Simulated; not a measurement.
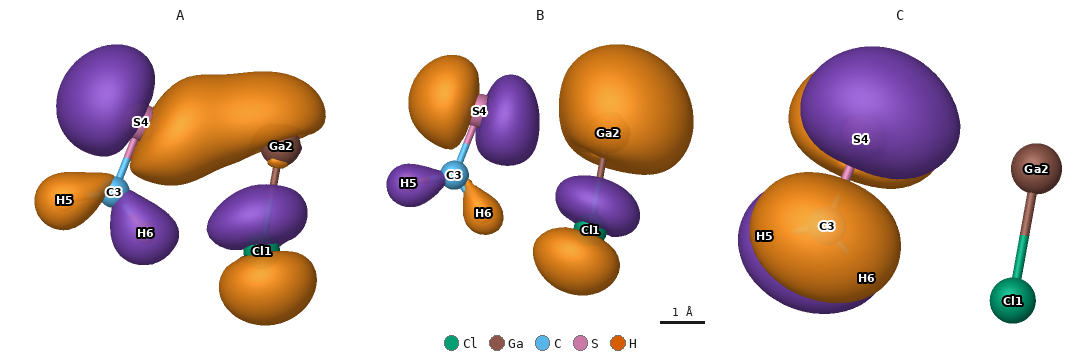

*CH₂ClGaS. Three frontier orbitals at ±0.08 Å⁻³ᐟ² (orange and purple are the two phases), in no order.*

Geometry: PBE0-D4/def2-TZVP; at this geometry the atoms fall into two loosely joined parts.

The calculation used RKS PBE0-D4/def2-TZVPP.

Input file:

```
crystal:
  periodic: [false, false, false]
  atoms:
    - {symbol: Cl, position_ang: [0.931953, -2.081609, 0.669925]}
    - {symbol: Ga, position_ang: [-0.081321, -2.229107, -1.357257]}
    - {symbol: C, position_ang: [-0.154585, 1.092657, 0.265112]}
    - {symbol: S, position_ang: [-0.796201, 0.684675, -1.144710]}
    - {symbol: H, position_ang: [-0.231254, 2.110768, 0.643800]}
    - {symbol: H, position_ang: [0.373509, 0.358716, 0.877030]}
basis:
  gaussian: {orbitals: def2-TZVPP}
hamiltonian: {xc: pbe0, dispersion: d4}
output: {orbitals: {seedname: orbitals}}
```

Command:

```sh
dft run in.yaml --threads 2 --pin off --events-out ev --progress --plain --max-ram 4352MiB
```

Which picture is the HOMO−1, the HOMO and the LUMO?

A is the HOMO−1 (−7.92 eV). Its weight (Hirshfeld) is mainly on S4 (about 50 %), Cl1 (about 25 %) and Ga2 (about 15 %); it is symmetric in the molecular plane (an in-plane orbital: σ, lone-pair or in-plane π type); largely a combination of lone pairs on S4 and Cl1. B is the HOMO (−6.63 eV). Its weight (Hirshfeld) is mainly on Ga2 (about 55 %), S4 (about 20 %) and Cl1 (about 20 %); it is symmetric in the molecular plane (an in-plane orbital: σ, lone-pair or in-plane π type). C is the LUMO (−3.18 eV). By Hirshfeld shares it lies mainly on S4 (about 45 %) and C3 (about 40 %); it changes sign across the molecular plane (π type); π-antibonding (a node) across C3–S4.

What is the HOMO–LUMO gap?

3.45 eV between the orbital energies.

The PBE0-D4/def2-TZVPP single point behind this (6 atoms in its input) took 3.8 s of wall time on 2 threads of Intel Xeon Platinum 8223CL. The host was shared, so the time is rough. The program was a development build.
